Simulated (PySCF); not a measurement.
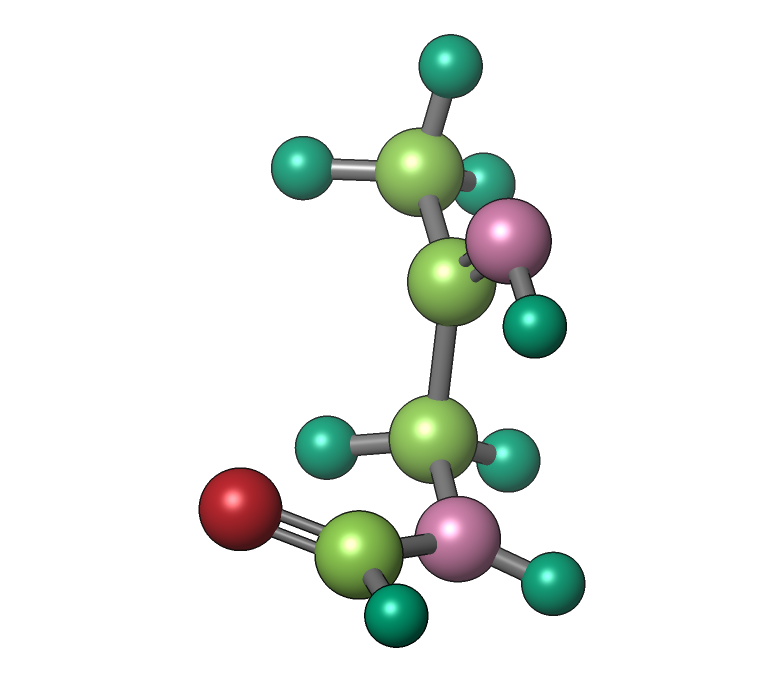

Rendered structure (ball-and-stick style). Double and triple bonds are drawn as two and three sticks. Colours: carbon green, nitrogen pink, oxygen red, hydrogen teal.

Geometry: a frame of a GFN2-xTB molecular-dynamics simulation, not a minimum.

What does the picture show?

Formula C₄H₈N₂O. Its SMILES string is `[H]/N=C(/C)CNC=O`. It has no ring. Among its groups: amide, imine. Coordination: 2 C tetrahedral; 2 C trigonal planar; 1 N bent; 1 N trigonal planar.

The PBE0/pcSseg-1 NMR shielding run behind this (15 atoms in its input) needed 16 s (wall time) on one thread of Arm Neoverse V1, with a peak memory of 0.79 GiB. The host was shared with other jobs, which can slow a run.
